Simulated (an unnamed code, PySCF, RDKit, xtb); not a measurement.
# C5H8ClFS: ranking a sample of isomers, part 2 of 2

Which of a sample of isomers of C5H8ClFS is the most stable in the gas at 298.15 K, and what are its properties? The sample is small against all isomers, and the most stable one of this formula need not be in it.

xtb, the unnamed code and PySCF; isolated molecules. The steps go on from the part before.

### 11 c680b at CCSD(T)/def2-SVP

Input file input.yaml:

```yaml
crystal:
  periodic: [false, false, false]
  atoms:
    - {symbol: C, position_ang: [2.070136, -0.247230, -0.327164]}
    - {symbol: C, position_ang: [0.971230, -1.269681, -0.056184]}
    - {symbol: C, position_ang: [-0.348429, -0.932632, -0.730659]}
    - {symbol: C, position_ang: [-1.513851, -0.627813, 0.178775]}
    - {symbol: C, position_ang: [-1.396530, 0.808869, 0.710907]}
    - {symbol: Cl, position_ang: [-2.701753, 1.166563, 1.898151]}
    - {symbol: F, position_ang: [1.741066, 0.976591, 0.249655]}
    - {symbol: S, position_ang: [-0.469154, -0.823747, -2.364917]}
    - {symbol: H, position_ang: [2.181594, -0.105479, -1.424474]}
    - {symbol: H, position_ang: [3.035416, -0.589805, 0.105232]}
    - {symbol: H, position_ang: [0.840643, -1.386749, 1.040100]}
    - {symbol: H, position_ang: [1.325520, -2.244665, -0.454115]}
    - {symbol: H, position_ang: [-1.513663, -1.323593, 1.045692]}
    - {symbol: H, position_ang: [-2.467969, -0.737904, -0.369980]}
    - {symbol: H, position_ang: [-0.425865, 0.986893, 1.209915]}
    - {symbol: H, position_ang: [-1.491698, 1.531061, -0.122270]}
basis:
  gaussian: {orbitals: def2-SVP}
correlation: {method: ccsd_t, frozen_orbitals: {F: 1, H: 0, Cl: 5, C: 1, S: 5}}
```

Started as:

```bash
$ dft run input.yaml --threads 4 --pin off --max-ram 7830MiB --events-out events.jsonl --progress --plain --runs-dir runs
```

The log of the run, shortened:

```text
Warning: RAYON_NUM_THREADS=4 ignored (pool sized by the plan → 4); use --threads N
Functional definition: HF
  name "HF"
[...]
1599 factors; integrals over basis functions are off by at most 1.2e-3 eV
[...]
mean field -31291.59418045 eV, -1149.9448759271 hartree, gradient 8.9e-6 eV, S^2 0.000000; 0 other end points of the search recorded, 0 dependent functions left out; unrestricted orbitals would lower it
16 core orbitals not correlated: weight in the atoms' cores, before any rotation towards them, 1.000 or more for the frozen orbitals, at most 0.000 for the correlated occupied ones
reference -31291.59418045 eV, -1149.9448759271 hartree; 24, 24 occupied and 120, 120 virtual orbitals, 1599 factors
second order -31.08688349 eV of doubles, -0.00000000 eV of singles
cycle   1  -32.13496612 eV  change    -1.0e0 eV  update   1.3e-1
[...]
cycle  10  -33.16817136 eV  change   -1.9e-5 eV  update   2.2e-5
perturbative correction -1.06252190 eV, -0.0390469595 hartree
Total energy: -31325.82487370 eV, -1151.2028307018 hartree
```

Wall time 60 s (4 threads of Arm Neoverse V1, shared host); peak memory 1.7 GiB.

For c417b, c680b, c063c, c461b the log finds that unrestricted Hartree-Fock orbitals lie lower, a sign to watch the closed-shell reference there.

### 12 Free energies and the winner

Energies in kcal/mol from c417b; G adds the thermal terms to the CCSD(T)/def2-SVP + MP2/def2-TZVPP - MP2/def2-SVP energy. The columns left of the relaxed level are at the tight-binding geometries.

| label | SMILES | spin | GFN2-xTB | HF/STO-3G | r2SCAN-D4/def2-SVP | PBE-D3(BJ)/def2-SVP | HF/def2-SVP | MP2/def2-SVP | CCSD(T)/def2-SVP + MP2/def2-TZVPP - MP2/def2-SVP | G | share at equilibrium | T1 |
| --- | --- | --- | --- | --- | --- | --- | --- | --- | --- | --- | --- | --- |
| c417b | CC(=S)[C@H](CF)CCl | singlet | 0.0 | 0.0 | 0.0 | 0.0 | 0.0 | 0.0 | 0.0 | 0.0 | 94.4 % | 0.014 |
| c680b | FCCC(=S)CCCl | singlet | 2.1 | 0.1 | 2.6 | 2.3 | 0.7 | 2.2 | 1.5 | 1.8 | 4.7 % | 0.013 |
| c063c | CC[C@H](Cl)C(=S)CF | singlet | 2.5 | -0.5 | 2.7 | 2.4 | 3.0 | 2.1 | 2.7 | 2.8 | 0.9 % | 0.013 |
| c461b | C=C(Cl)S[C@H](F)CC | singlet | 8.6 | -6.0 | 7.6 | 6.0 | 10.2 | 10.7 | 6.1 | 5.1 | < 0.1 % | 0.011 |

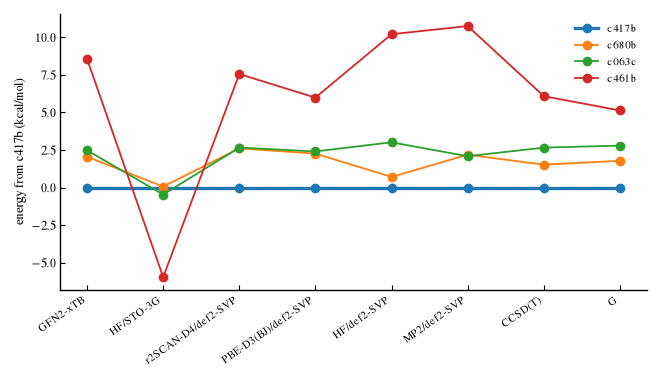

The finalists at each level, measured from c417b.

Lowest found: c417b, `CC(=S)[C@H](CF)CCl`, a singlet. Bond lengths: C1–C2 1.497 Å, C2–C3 1.522 Å, C3–C4 1.541 Å, C3–C5 1.533 Å, C5–Cl6 1.806 Å, C4–F7 1.387 Å, C2–S8 1.646 Å, C1–H9 1.104 Å, C1–H10 1.112 Å, C1–H11 1.112 Å, C3–H12 1.112 Å, C4–H13 1.113 Å, C4–H14 1.111 Å, C5–H15 1.106 Å, C5–H16 1.106 Å. Some angles: C1–C2–C3 115.2°, C1–C2–S8 123.0°, C3–C2–S8 121.7°, C2–C3–C4 110.1°, C2–C3–C5 112.1°, C4–C3–C5 110.3°, C3–C4–F7 111.1°, C3–C5–Cl6 111.6°, C2–C1–H9 111.8°, C2–C1–H10 108.6°.

```xyz
16

C    -0.4180   -0.0280    1.2738
C     0.6526    0.5019    0.3708
C     0.4036    0.2991   -1.1167
C     0.9230   -1.0826   -1.5578
C     1.0428    1.4040   -1.9653
Cl    0.5284    1.2965   -3.6937
F     0.2404   -2.1033   -0.9123
S     2.0390    1.1900    0.9301
H    -0.1474    0.0811    2.3389
H    -0.5958   -1.0967    1.0234
H    -1.3796    0.4946    1.0744
H    -0.6933    0.3026   -1.3018
H     2.0060   -1.1643   -1.3155
H     0.7752   -1.1880   -2.6535
H     2.1468    1.3504   -1.9308
H     0.7395    2.3999   -1.5934
```

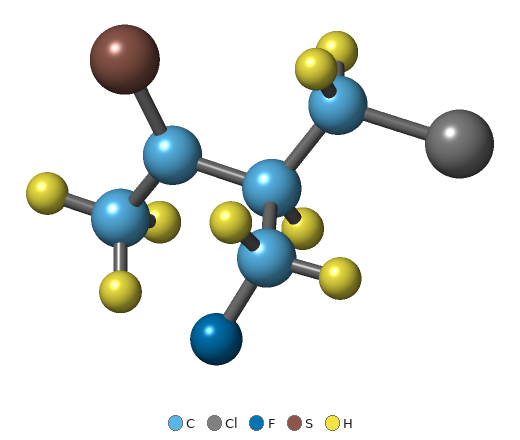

The lowest structure found, seen from a chosen angle (carbon blue, chlorine grey, fluorine blue, sulfur brown, hydrogen yellow).

### 13 Density, orbitals and dipole (PBE0/def2-SVPD)

Input file input.yaml:

```yaml
crystal:
  periodic: [false, false, false]
  atoms:
    - {symbol: C, position_ang: [-0.418001, -0.028050, 1.273811]}
    - {symbol: C, position_ang: [0.652601, 0.501865, 0.370845]}
    - {symbol: C, position_ang: [0.403550, 0.299113, -1.116670]}
    - {symbol: C, position_ang: [0.923025, -1.082640, -1.557807]}
    - {symbol: C, position_ang: [1.042762, 1.403994, -1.965326]}
    - {symbol: Cl, position_ang: [0.528416, 1.296494, -3.693665]}
    - {symbol: F, position_ang: [0.240387, -2.103334, -0.912325]}
    - {symbol: S, position_ang: [2.038955, 1.190035, 0.930091]}
    - {symbol: H, position_ang: [-0.147444, 0.081063, 2.338927]}
    - {symbol: H, position_ang: [-0.595814, -1.096697, 1.023426]}
    - {symbol: H, position_ang: [-1.379615, 0.494610, 1.074385]}
    - {symbol: H, position_ang: [-0.693312, 0.302582, -1.301785]}
    - {symbol: H, position_ang: [2.006044, -1.164314, -1.315471]}
    - {symbol: H, position_ang: [0.775197, -1.187986, -2.653501]}
    - {symbol: H, position_ang: [2.146791, 1.350356, -1.930784]}
    - {symbol: H, position_ang: [0.739532, 2.399920, -1.593360]}
basis:
  gaussian:
    orbitals: def2-SVPD
output: {forces: true, orbitals: {seedname: orbitals}}
hamiltonian:
  xc: {name: PBE0}
```

Started as:

```bash
$ dft run input.yaml --threads 4 --pin off --max-ram 7830MiB --events-out events.jsonl --progress --plain --runs-dir runs
```

The log of the run, shortened:

```text
Warning: RAYON_NUM_THREADS=4 ignored (pool sized by the plan → 4); use --threads N
Functional definition: PBE0
  name "PBE0"
[...]
2103 factors; their error is unknown
[...]
mean field -31360.80080069 eV, -1152.4881723113 hartree, gradient 3.7e-5 eV, S^2 0.000000; 0 other end points of the search recorded, 0 dependent functions left out
[...]
reference -31360.80085117 eV, -1152.4881741663 hartree; 40, 40 occupied and 201, 201 virtual orbitals, 2103 factors
Total energy: -31360.80085117 eV, -1152.4881741663 hartree
Atom 0 at    -0.418001    -0.028050     1.273811 Å, force    -0.053564    -0.022751     0.033871 eV/Å
Atom 1 at     0.652601     0.501865     0.370845 Å, force     0.250499     0.053458     0.086727 eV/Å
Atom 2 at     0.403550     0.299113    -1.116670 Å, force    -0.206638    -0.075065    -0.069192 eV/Å
Atom 3 at     0.923025    -1.082640    -1.557807 Å, force     0.213215     0.190298    -0.152616 eV/Å
[...]
Atom 6 at     0.240387    -2.103334    -0.912325 Å, force     0.198426     0.267538    -0.211105 eV/Å
Atom 7 at     2.038955     1.190035     0.930091 Å, force    -0.498136    -0.222684    -0.173665 eV/Å
Atom 8 at    -0.147444     0.081063     2.338927 Å, force    -0.080572    -0.032841    -0.328759 eV/Å
Atom 9 at    -0.595814    -1.096697     1.023426 Å, force     0.041351     0.308290     0.117703 eV/Å
Atom 10 at    -1.379615     0.494610     1.074385 Å, force     0.289399    -0.116789     0.043751 eV/Å
Atom 11 at    -0.693312     0.302582    -1.301785 Å, force     0.300035     0.007980     0.090537 eV/Å
Atom 12 at     2.006044    -1.164314    -1.315471 Å, force    -0.400127    -0.087321    -0.047589 eV/Å
Atom 13 at     0.775197    -1.187986    -2.653501 Å, force     0.019070    -0.067609     0.417908 eV/Å
Atom 14 at     2.146791     1.350356    -1.930784 Å, force    -0.345211    -0.001648    -0.097612 eV/Å
Atom 15 at     0.739532     2.399920    -1.593360 Å, force     0.059894    -0.310789    -0.160816 eV/Å
Dipole moment:    -0.223941     0.008383     0.065473 e Å
```

Wall time 9.9 s (4 threads of Arm Neoverse V1, shared host); peak memory 1 GiB.

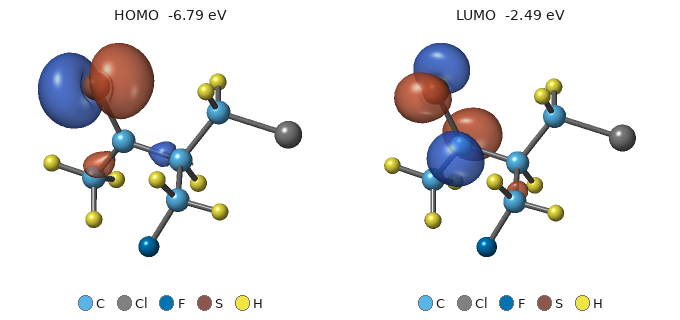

Frontier orbitals of this run, surfaces at ±0.2 Å^-3/2.

### 14 Electronic excitations (TD-PBE0/def2-SVPD)

An in-house driver calls PySCF's response routines at TD-PBE0/def2-SVPD; it has no typed input.

The log of the run:

```text
coarse grid: 14728 points
cycle   1  E = -1152.3011001773  dE =  6.562e-01  |g| = 5.157e-01  |ddm| = 6.198e+00
cycle   2  E = -1152.1933255753  dE =  1.078e-01  |g| = 8.673e-01  |ddm| = 2.184e+00
cycle   3  E = -1152.3579186086  dE = -1.646e-01  |g| = 1.519e-01  |ddm| = 1.443e+00
cycle   4  E = -1152.3634626308  dE = -5.544e-03  |g| = 6.025e-02  |ddm| = 3.349e-01
cycle   5  E = -1152.3643435022  dE = -8.809e-04  |g| = 1.716e-02  |ddm| = 1.113e-01
cycle   6  E = -1152.3644075863  dE = -6.408e-05  |g| = 3.028e-03  |ddm| = 3.164e-02
cycle   7  E = -1152.3644095858  dE = -2.000e-06  |g| = 7.451e-04  |ddm| = 6.213e-03
final grid: 134112 points
cycle   8  E = -1152.4882390747  dE = -3.646e-05  |g| = 1.048e-02  |ddm| = 1.612e-01
cycle   9  E = -1152.4881596381  dE =  7.944e-05  |g| = 1.973e-02  |ddm| = 4.911e-02
cycle  10  E = -1152.4882669049  dE = -1.073e-04  |g| = 2.669e-03  |ddm| = 3.447e-02
cycle  11  E = -1152.4882687482  dE = -1.843e-06  |g| = 4.395e-04  |ddm| = 4.980e-03
cycle  12  E = -1152.4882687846  dE = -3.641e-08  |g| = 1.544e-04  |ddm| = 1.053e-03
cycle  13  E = -1152.4882687890  dE = -4.374e-09  |g| = 4.719e-05  |ddm| = 2.840e-04
cycle  14  E = -1152.4882687896  dE = -5.825e-10  |g| = 7.065e-06  |ddm| = 1.115e-04
converged SCF energy = -1152.4882687896

Static polarisability (au): isotropic 98.680, principal 78.880 100.429 116.731

Singlet excitations
state   eV       nm        f      main configurations
  1   2.5401    488.1   0.00001   H->L 1.00
  2   5.3536    231.6   0.06379   H-2->L 0.54, H-1->L 0.38
  3   5.4481    227.6   0.04868   H-2->L 0.42, H-1->L 0.31, H-3->L 0.23
  4   5.7021    217.4   0.09424   H-3->L 0.69, H-1->L 0.18
  5   5.9795    207.3   0.08075   H->L+1 0.85
  6   6.0159    206.1   0.01001   H-4->L 0.81
  7   6.3678    194.7   0.02544   H->L+2 0.84
  8   6.5578    189.1   0.01697   H-5->L 0.85, H-4->L 0.09

Triplet excitations (Tamm-Dancoff, eV): 2.0647 3.1168 5.2742
```

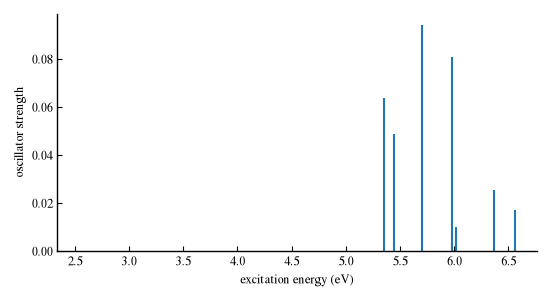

Vertical excitations as sticks.

The roots found:

| excited state | energy (eV) | strength |
| --- | --- | --- |
| 1 | 2.540 | 0.0000 |
| 2 | 5.354 | 0.0638 |
| 3 | 5.448 | 0.0487 |
| 4 | 5.702 | 0.0942 |
| 5 | 5.979 | 0.0808 |
| 6 | 6.016 | 0.0100 |
| 7 | 6.368 | 0.0254 |
| 8 | 6.558 | 0.0170 |

### 15 NMR shieldings (GIAO PBE0/pcSseg-1)

An in-house driver calls PySCF's response routines at GIAO PBE0/pcSseg-1; it has no typed input.

The log of the run:

```text
coarse grid: 14728 points
cycle   1  E = -1152.7470526501  dE =  7.250e-01  |g| = 5.540e-01  |ddm| = 3.600e+00
cycle   2  E = -1152.6348945812  dE =  1.122e-01  |g| = 9.214e-01  |ddm| = 1.397e+00
cycle   3  E = -1152.8084394539  dE = -1.735e-01  |g| = 1.636e-01  |ddm| = 1.017e+00
cycle   4  E = -1152.8144664472  dE = -6.027e-03  |g| = 6.828e-02  |ddm| = 2.395e-01
cycle   5  E = -1152.8156134003  dE = -1.147e-03  |g| = 1.713e-02  |ddm| = 8.613e-02
cycle   6  E = -1152.8156733605  dE = -5.996e-05  |g| = 3.032e-03  |ddm| = 1.749e-02
cycle   7  E = -1152.8156751097  dE = -1.749e-06  |g| = 1.032e-03  |ddm| = 3.221e-03
final grid: 134112 points
cycle   8  E = -1152.8725338968  dE = -3.481e-05  |g| = 1.082e-02  |ddm| = 3.201e-02
cycle   9  E = -1152.8724569523  dE =  7.694e-05  |g| = 1.987e-02  |ddm| = 3.153e-02
cycle  10  E = -1152.8725614106  dE = -1.045e-04  |g| = 2.906e-03  |ddm| = 2.402e-02
cycle  11  E = -1152.8725635000  dE = -2.089e-06  |g| = 5.587e-04  |ddm| = 3.108e-03
cycle  12  E = -1152.8725635573  dE = -5.735e-08  |g| = 1.550e-04  |ddm| = 5.858e-04
cycle  13  E = -1152.8725635612  dE = -3.932e-09  |g| = 4.413e-05  |ddm| = 1.597e-04
cycle  14  E = -1152.8725635617  dE = -4.645e-10  |g| = 7.189e-06  |ddm| = 6.333e-05
converged SCF energy = -1152.8725635617

GIAO shielding tensors (ppm)
atom      isotropic    diamagn.    paramagn.     s11        s22        s33       span
  0 C      133.077     248.755    -115.678    105.053    116.865    177.313     72.260
  1 C     -103.053     259.748    -362.801   -279.424   -165.611    135.875    415.299
  2 C      119.840     248.999    -129.158    100.627    114.604    144.290     43.663
  3 C       90.554     238.983    -148.429     55.977     73.752    141.932     85.955
  4 C      132.146     243.934    -111.789     98.261    128.258    169.918     71.657
  5 Cl     861.572    1144.602    -283.029    709.494    790.969   1084.254    374.760
  6 F      410.467     475.103     -64.635    355.366    414.123    461.912    106.546
  7 S     -465.024    1057.502   -1522.526  -1659.639   -408.319    672.885   2332.524
  8 H       27.899      29.446      -1.547     24.347     27.272     32.078      7.732
  9 H       27.444      29.429      -1.985     23.645     29.258     29.429      5.784
 10 H       28.088      29.482      -1.394     24.936     27.455     31.873      6.937
 11 H       27.640      31.667      -4.027     23.534     27.927     31.459      7.924
 12 H       26.985      28.230      -1.245     23.432     28.098     29.426      5.994
 13 H       25.881      27.194      -1.313     20.650     26.716     30.278      9.628
 14 H       27.461      28.413      -0.952     21.206     27.524     33.653     12.447
 15 H       27.786      28.246      -0.459     21.858     28.833     32.668     10.810
```

Isotropic shieldings, averaged over atoms that the bond graph makes equivalent (absolute, not shifts):

```csv
atoms,shielding (ppm)
C1,133.1
C2,-103.1
C3,119.8
C4,90.6
C5,132.1
Cl6,861.6
F7,410.5
S8,-465.0
"H9, H10, H11",27.81
H12,27.64
"H13, H14",26.43
"H15, H16",27.62
```

### 16 The cation at the same geometry (PBE0/def2-SVPD)

Input file input.yaml:

```yaml
crystal:
  periodic: [false, false, false]
  atoms:
    - symbol: C
      position_ang: [-0.418001, -0.028050, 1.273811]
    - symbol: C
      position_ang: [0.652601, 0.501865, 0.370845]
    - symbol: C
      position_ang: [0.403550, 0.299113, -1.116670]
    - symbol: C
      position_ang: [0.923025, -1.082640, -1.557807]
    - symbol: C
      position_ang: [1.042762, 1.403994, -1.965326]
    - symbol: Cl
      position_ang: [0.528416, 1.296494, -3.693665]
    - symbol: F
      position_ang: [0.240387, -2.103334, -0.912325]
    - symbol: S
      position_ang: [2.038955, 1.190035, 0.930091]
    - symbol: H
      position_ang: [-0.147444, 0.081063, 2.338927]
    - symbol: H
      position_ang: [-0.595814, -1.096697, 1.023426]
    - symbol: H
      position_ang: [-1.379615, 0.494610, 1.074385]
    - symbol: H
      position_ang: [-0.693312, 0.302582, -1.301785]
    - symbol: H
      position_ang: [2.006044, -1.164314, -1.315471]
    - symbol: H
      position_ang: [0.775197, -1.187986, -2.653501]
    - symbol: H
      position_ang: [2.146791, 1.350356, -1.930784]
    - symbol: H
      position_ang: [0.739532, 2.399920, -1.593360]
basis:
  gaussian: {orbitals: def2-SVPD}
hamiltonian: {xc: {name: PBE0}}
magnetization: {spin_polarized: true, initial_magnetization: 1}
total_charge: 1
```

Started as:

```bash
$ dft run input.yaml --threads 4 --pin off --max-ram 7830MiB --events-out events.jsonl --progress --plain --runs-dir runs
```

The log of the run:

```text
Warning: RAYON_NUM_THREADS=4 ignored (pool sized by the plan → 4); use --threads N
[... 2 set-up lines as earlier in the session ...]
  parameter a = 0.25
  parameter kappa = 0.804
  parameter beta = 0.06672455060314922
  exchange = (1 - a)*pbe_x(kappa = kappa, mu = beta*pi^2/3) + a*exact_x
  correlation = pbe_c(beta = beta)
2103 factors; their error is unknown
mean field evaluation 1: about -31336.2340 eV, gradient 5.6e1 eV
mean field evaluation 2: about -31295.5373 eV, gradient 1.0e2 eV
mean field evaluation 4: about -31351.6959 eV, gradient 6.9e0 eV
mean field evaluation 8: about -31351.9103 eV, gradient 2.7e-1 eV
mean field evaluation 16: about -31352.0419 eV, gradient 2.8e-3 eV
mean field -31352.04186714 eV, -1152.1662874400 hartree, gradient 8.1e-5 eV, S^2 0.759213; 2 other end points of the search recorded, 0 dependent functions left out
reference -31352.04192393 eV, -1152.1662895272 hartree; 40, 39 occupied and 201, 202 virtual orbitals, 2103 factors
Total energy: -31352.04192393 eV, -1152.1662895272 hartree
```

It took 17 s on 4 threads of Arm Neoverse V1, shared host; peak memory 1.2 GiB.

Difference from the parent: 8.76 eV.

### 17 The anion at the same geometry (PBE0/def2-SVPD)

Input file input.yaml:

```yaml
crystal:
  periodic: [false, false, false]
  atoms:
    - {symbol: C, position_ang: [-0.418001, -0.028050, 1.273811]}
    - {symbol: C, position_ang: [0.652601, 0.501865, 0.370845]}
    - {symbol: C, position_ang: [0.403550, 0.299113, -1.116670]}
    - {symbol: C, position_ang: [0.923025, -1.082640, -1.557807]}
    - {symbol: C, position_ang: [1.042762, 1.403994, -1.965326]}
    - {symbol: Cl, position_ang: [0.528416, 1.296494, -3.693665]}
    - {symbol: F, position_ang: [0.240387, -2.103334, -0.912325]}
    - {symbol: S, position_ang: [2.038955, 1.190035, 0.930091]}
    - {symbol: H, position_ang: [-0.147444, 0.081063, 2.338927]}
    - {symbol: H, position_ang: [-0.595814, -1.096697, 1.023426]}
    - {symbol: H, position_ang: [-1.379615, 0.494610, 1.074385]}
    - {symbol: H, position_ang: [-0.693312, 0.302582, -1.301785]}
    - {symbol: H, position_ang: [2.006044, -1.164314, -1.315471]}
    - {symbol: H, position_ang: [0.775197, -1.187986, -2.653501]}
    - {symbol: H, position_ang: [2.146791, 1.350356, -1.930784]}
    - {symbol: H, position_ang: [0.739532, 2.399920, -1.593360]}
basis:
  gaussian:
    orbitals: def2-SVPD
total_charge: -1
magnetization:
  spin_polarized: true
  initial_magnetization: 1
hamiltonian:
  xc: pbe0
scf:
  lower_state_search: off
```

Started as:

```bash
$ dft run input.yaml --threads 4 --pin off --max-ram 7830MiB --events-out events.jsonl --progress --plain --runs-dir runs
```

The log of the run, shortened:

```text
Warning: RAYON_NUM_THREADS=4 ignored (pool sized by the plan → 4); use --threads N
[... 2 set-up lines as earlier in the session ...]
[...]
2103 factors; their error is unknown
[...]
mean field -31361.55719201 eV, -1152.5159691794 hartree, gradient 9.9e-6 eV, S^2 0.756241; 0 other end points of the search recorded, 0 dependent functions left out
reference -31361.55723741 eV, -1152.5159708478 hartree; 41, 40 occupied and 200, 201 virtual orbitals, 2103 factors
Total energy: -31361.55723741 eV, -1152.5159708478 hartree
Checks for a lower state left out: stability, starts, cluster_reference, orbital_swaps, neighbouring_geometries, increment
```

Wall time 10 s (4 threads of Arm Neoverse V1, shared host); peak memory 1.2 GiB.

Parent less the species with the added electron: 0.76 eV.

### 18 The triplet at the same geometry (PBE0/def2-SVPD)

Changes to input.yaml since step 17:

```diff
@@ -20,11 +20,5 @@
 basis:
-  gaussian:
-    orbitals: def2-SVPD
-total_charge: -1
-magnetization:
-  spin_polarized: true
-  initial_magnetization: 1
-hamiltonian:
-  xc: pbe0
-scf:
-  lower_state_search: off
+  gaussian: {orbitals: def2-SVPD}
+total_charge: 0
+magnetization: {spin_polarized: true, initial_magnetization: 2}
+hamiltonian: {xc: {name: PBE0}}
```

Started as:

```bash
$ dft run input.yaml --threads 4 --pin off --max-ram 7830MiB --events-out events.jsonl --progress --plain --runs-dir runs
```

The log of the run, shortened:

```text
Warning: RAYON_NUM_THREADS=4 ignored (pool sized by the plan → 4); use --threads N
[... 7 set-up lines as earlier in the session ...]
2103 factors; their error is unknown
mean field evaluation 1: about -31350.6887 eV, gradient 4.0e1 eV
mean field evaluation 2: about -31334.4467 eV, gradient 6.6e1 eV
mean field evaluation 4: about -31358.5327 eV, gradient 3.9e0 eV
mean field evaluation 8: about -31358.6187 eV, gradient 2.1e-1 eV
mean field evaluation 16: about -31358.7518 eV, gradient 2.2e-3 eV
mean field -31358.75177051 eV, -1152.4128718409 hartree, gradient 5.2e-5 eV, S^2 2.008097; 2 other end points of the search recorded, 0 dependent functions left out
reference -31358.75182203 eV, -1152.4128737342 hartree; 41, 39 occupied and 200, 202 virtual orbitals, 2103 factors
Total energy: -31358.75182203 eV, -1152.4128737342 hartree
```

It took 17 s on 4 threads of Arm Neoverse V1, shared host; peak memory 1.3 GiB.

It lies 2.05 eV above the singlet.

### 19 Outcome

This closing draws on all 2 parts.

| quantity | value |
| --- | --- |
| lowest structure found | CC(=S)[C@H](CF)CCl, singlet |
| next finalist | FCCC(=S)CCCl, singlet, 1.8 kcal/mol higher in G |
| share at equilibrium, among the finalists | 94.4 % |
| funnel | 16 starts, 16 minima at GFN2-xTB, 10 screening runs, 4 relaxed, 4 ranked |
| dipole moment (PBE0/def2-SVPD) | 1.12 D |
| HOMO energy (PBE0/def2-SVPD) | -6.79 eV |
| LUMO energy (PBE0/def2-SVPD) | -2.49 eV |
| HOMO–LUMO gap (PBE0/def2-SVPD) | 4.30 eV |
| lowest excitation (TD-PBE0/def2-SVPD) | 2.54 eV (f = 0.000) |
| strongest of the states computed, same level | 5.70 eV (f = 0.094) |
| lowest triplet excitation, same level, Tamm-Dancoff | 2.06 eV |
| vertical ionisation energy | 8.76 eV |
| vertical electron affinity | 0.76 eV |
| vertical triplet less singlet | +2.05 eV |

The lowest structure found is `CC(=S)[C@H](CF)CCl`. The margin, 1.8 kcal/mol, is modest. GFN2-xTB, r2SCAN-D4/def2-SVP, PBE-D3(BJ)/def2-SVP, HF/def2-SVP and MP2/def2-SVP already put its bonding pattern lowest among the structures in one piece; HF/STO-3G favours the singlet C=C(Cl)S[C@H](F)CC. 8 minima inside the window were never screened. Lowest found is not proven lowest: the search is finite, and each finalist counts with one conformer. Only 4 drawn patterns were tried, so whole families of isomers are missing, and the result ranks this sample alone.
